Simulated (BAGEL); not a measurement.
# UHF/6-31G(d) (density fitting with qzvpp-jkfit, spherical functions) run of C2H5Ge (SMILES C=[CH][GeH2])

What is the vertical ionisation energy of C2H5Ge at UHF/6-31G* (density fitting with qzvpp-jkfit, spherical functions)? 

The results are computed with BAGEL 1.2.2.

3 further runs of the same task are left out: 2 that didn't finish, 1 set aside as unsound or not needed.

## Step 1: The structure to begin with

C2H5Ge has 8 atoms, charge 0, and is taken as a doublet. As SMILES, `C=[CH][GeH2]`. The coordinates come from a PBE0-D4/def2-TZVP relaxation.

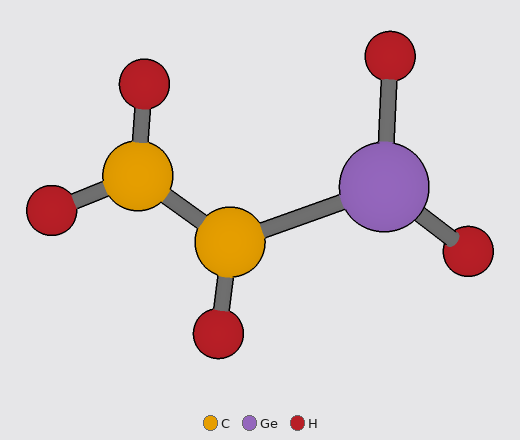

Viewed from a chosen angle; carbon amber, germanium purple, hydrogen red.

## Step 2: The energy at UHF/6-31G(d) (density fitting with qzvpp-jkfit, spherical functions)

Contents of calc.json:

```json
{ "bagel": [

{
  "title": "molecule",
  "basis": "6-31gs.json",
  "df_basis": "qzvpp-jkfit",
  "angstrom": true,
  "geometry": [
    { "atom": "C", "xyz": [   -0.562400,    1.104100,   -0.571700 ] },
    { "atom": "C", "xyz": [   -0.575500,    0.045900,    0.240700 ] },
    { "atom": "Ge", "xyz": [    0.997800,   -0.936200,    0.736800 ] },
    { "atom": "H", "xyz": [   -1.466900,    1.660800,   -0.800200 ] },
    { "atom": "H", "xyz": [    0.348900,    1.453200,   -1.048800 ] },
    { "atom": "H", "xyz": [   -1.514500,   -0.250800,    0.702400 ] },
    { "atom": "H", "xyz": [    2.146200,   -0.697600,   -0.264000 ] },
    { "atom": "H", "xyz": [    0.718400,   -2.436500,    0.948900 ] }
  ]
},
{ "title": "uhf", "nopen": 1 },
{ "title": "print", "file": "orbitals.molden", "orbitals": true }

]}
```

The basis set 6-31G* is read from a file made from the Basis Set Exchange's data (not shown).

Command:

```console
$ BAGEL_NUM_THREADS=1 BAGEL calc.json > calc.out
```

Output:

```text
* using 1 threads per process

  ===============================================================
  ===============================================================

  *** Geometry ***

  { "atom" : "C", "xyz" : [     -1.062782,      2.086447,     -1.080356 ] },
  { "atom" : "C", "xyz" : [     -1.087537,      0.086738,      0.454857 ] },
  { "atom" : "Ge", "xyz" : [      1.885569,     -1.769162,      1.392350 ] },
  { "atom" : "H", "xyz" : [     -2.772039,      3.138457,     -1.512159 ] },
  { "atom" : "H", "xyz" : [      0.659325,      2.746150,     -1.981945 ] },
  { "atom" : "H", "xyz" : [     -2.861990,     -0.473943,      1.327344 ] },
  { "atom" : "H", "xyz" : [      4.055730,     -1.318273,     -0.498888 ] },
  { "atom" : "H", "xyz" : [      1.357579,     -4.604318,      1.793161 ] },

  Number of auxiliary basis functions:      506

  Since a DF basis is specified, we compute 2- and 3-index integrals:
    o Being stored without compression. Storage requirement is 0.020 GB

  Number of basis functions:       70
  Number of electrons      :       49

    * METHOD: MOLECULE                             0.27

  *** Open-shell HF ***

  === Nuclear Repulsion ===
   159.7792549113

      * DIIS with orbital gradients will be used.

  === UHF iteration (6-31gs.json) ===
      0      -2153.54923977          0.02751936           0.12
      1      -2153.63183642          0.01262903           0.11
      2      -2153.64855261          0.00605090           0.12
      3      -2153.65277699          0.00111272           0.12
      4      -2153.65376816          0.00047536           0.12
      5      -2153.65404440          0.00017988           0.12
      6      -2153.65437559          0.00009617           0.12
      7      -2153.65453523          0.00009087           0.12
      8      -2153.65493355          0.00008014           0.12
      9      -2153.65537279          0.00006229           0.12
     10      -2153.65551332          0.00003802           0.12
     11      -2153.65557980          0.00001045           0.12
     12      -2153.65557951          0.00000516           0.12
     13      -2153.65557995          0.00000303           0.12
     14      -2153.65558001          0.00000121           0.12
     15      -2153.65558006          0.00000046           0.12
     16      -2153.65558006          0.00000020           0.12
     17      -2153.65558006          0.00000011           0.12
     18      -2153.65558006          0.00000008           0.12
     19      -2153.65558006          0.00000007           0.11
     20      -2153.65558006          0.00000003           0.12
     21      -2153.65558006          0.00000001           0.12
     22      -2153.65558006          0.00000001           0.12
    * SCF iteration converged.

    * S^2 (UHF) is 0.9051

    * Permanent dipole moment:
           (    0.205509,    -0.165646,     0.086866) a.u.

    * METHOD: UHF                                  2.96

    * METHOD: PRINT                                0.01

  ===============================================================
```

Wall time 3.6 s (1 thread of Arm Neoverse V1, shared host); peak memory 0.11 GiB.

## Step 3: The singlet cation

Contents of input.json:

```json
{ "bagel" : [

{
  "title" : "molecule",
  "basis" : "6-31gs.json",
  "df_basis" : "qzvpp-jkfit",
  "angstrom" : "true",
  "geometry" : [
    { "atom" : "C", "xyz" : [   -0.562400,    1.104100,   -0.571700 ] },
    { "atom" : "C", "xyz" : [   -0.575500,    0.045900,    0.240700 ] },
    { "atom" : "Ge", "xyz" : [    0.997800,   -0.936200,    0.736800 ] },
    { "atom" : "H", "xyz" : [   -1.466900,    1.660800,   -0.800200 ] },
    { "atom" : "H", "xyz" : [    0.348900,    1.453200,   -1.048800 ] },
    { "atom" : "H", "xyz" : [   -1.514500,   -0.250800,    0.702400 ] },
    { "atom" : "H", "xyz" : [    2.146200,   -0.697600,   -0.264000 ] },
    { "atom" : "H", "xyz" : [    0.718400,   -2.436500,    0.948900 ] }
  ]
},
{
  "title" : "hf",
  "charge" : 1
},
{
  "title" : "print",
  "file" : "orbitals.molden",
  "orbitals" : "true"
}

]}
```

The basis set 6-31G* is read from a file made from the Basis Set Exchange's data (not shown).

Command:

```console
$ BAGEL_NUM_THREADS=1 BAGEL input.json > input.out
```

Output:

```text
* using 1 threads per process

  ===============================================================
  ===============================================================

  *** Geometry ***

  { "atom" : "C", "xyz" : [     -1.062782,      2.086447,     -1.080356 ] },
  { "atom" : "C", "xyz" : [     -1.087537,      0.086738,      0.454857 ] },
  { "atom" : "Ge", "xyz" : [      1.885569,     -1.769162,      1.392350 ] },
  { "atom" : "H", "xyz" : [     -2.772039,      3.138457,     -1.512159 ] },
  { "atom" : "H", "xyz" : [      0.659325,      2.746150,     -1.981945 ] },
  { "atom" : "H", "xyz" : [     -2.861990,     -0.473943,      1.327344 ] },
  { "atom" : "H", "xyz" : [      4.055730,     -1.318273,     -0.498888 ] },
  { "atom" : "H", "xyz" : [      1.357579,     -4.604318,      1.793161 ] },

  Number of auxiliary basis functions:      506

  Since a DF basis is specified, we compute 2- and 3-index integrals:
    o Being stored without compression. Storage requirement is 0.020 GB

  Number of basis functions:       70
  Number of electrons      :       49

    * METHOD: MOLECULE                             0.29

  *** RHF ***

  === Nuclear Repulsion ===
   159.7792549113

      * DIIS with orbital gradients will be used.

  === RHF iteration (6-31gs.json) ===
      0      -2153.29479540          0.01308748           0.06
      1      -2153.37121498          0.00601390           0.06
      2      -2153.38327794          0.00177168           0.06
      3      -2153.38469009          0.00035283           0.06
      4      -2153.38475308          0.00014884           0.06
      5      -2153.38477153          0.00005051           0.06
      6      -2153.38477431          0.00001360           0.06
      7      -2153.38477453          0.00000396           0.06
      8      -2153.38477455          0.00000136           0.06
      9      -2153.38477455          0.00000070           0.06
     10      -2153.38477455          0.00000030           0.06
     11      -2153.38477455          0.00000008           0.06
     12      -2153.38477455          0.00000004           0.06
     13      -2153.38477455          0.00000002           0.06
     14      -2153.38477455          0.00000001           0.06
    * SCF iteration converged.

    * Permanent dipole moment:
           (   -0.161739,    -0.274641,    -0.205475) a.u.

    * METHOD: HF                                   1.12

    * METHOD: PRINT                                0.01

  ===============================================================
```

It took 1.6 s on 1 thread of Arm Neoverse V1, shared host; peak memory 0.11 GiB.

## Step 4: What came out

Level: UHF/6-31G* (density fitting with qzvpp-jkfit, spherical functions).

| quantity | value |
| --- | --- |
| doublet C2H5Ge: total energy | -2153.65558 Eh |
| doublet C2H5Ge: dipole moment | 0.71 D |
| doublet C2H5Ge: ⟨S²⟩ | 0.905 |
| singlet cation: total energy | -2153.38477 Eh |
| singlet cation: HOMO energy | -16.07 eV |
| singlet cation: LUMO energy | -6.45 eV |
| singlet cation: HOMO–LUMO gap | 9.62 eV |
| vertical ionisation energy (to the singlet cation) | 7.369 eV |

**Reading.** Removing an electron at fixed nuclei costs 7.37 eV (711 kJ/mol). Only the singlet of the ionised species was computed; a triplet could lie lower. ⟨S²⟩ (doublet C2H5Ge) is 0.91 where a pure doublet has 0.75: the reference is spin-contaminated.
